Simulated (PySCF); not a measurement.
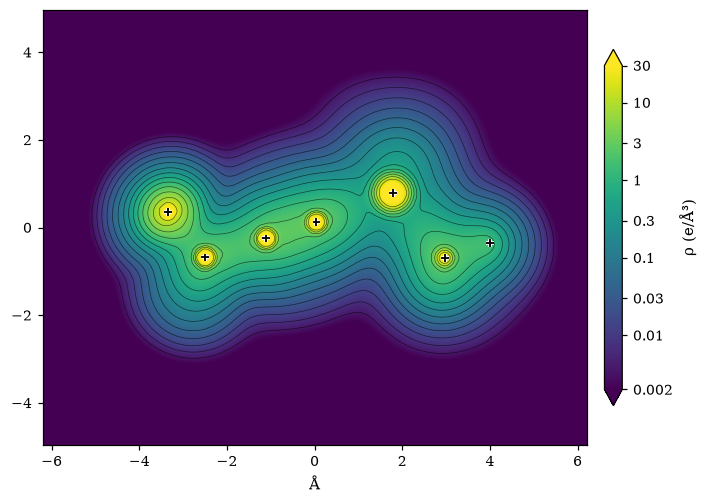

The electron density on a plane through atoms (crosses mark nuclei in the plane).

These are results of wB97X-D/def2-SVPD, SCF density, gas phase in PySCF, not measurements.

Candidates:
A. CH$_{8}$Ge$_{2}$NP (SMILES [CH2]1[NH][GeH2][PH][GeH2]1)
B. C$_{4}$H$_{6}$F$_{3}$PSi

Which system is this?

Candidate B: C$_{4}$H$_{6}$F$_{3}$PSi on the plane of atoms C5, C6 and F8, which holds C, Si, F and H. C–C (1.20 Å): ρ is about 2.7 e/Å³ halfway. C–F (1.34 Å): ρ is about 2.4 e/Å³ halfway, with its minimum of 1.9 e/Å³ about 0.5 Å from C.

Cost: of two timed runs behind this (TDDFT wB97X-D/def2-SVPD; inputs of 13 to 15 atoms), the shorter took 1.7 min of wall time and the longer 2.3 min, on one thread of Arm Neoverse V1. The hosts were shared, so the times are rough.
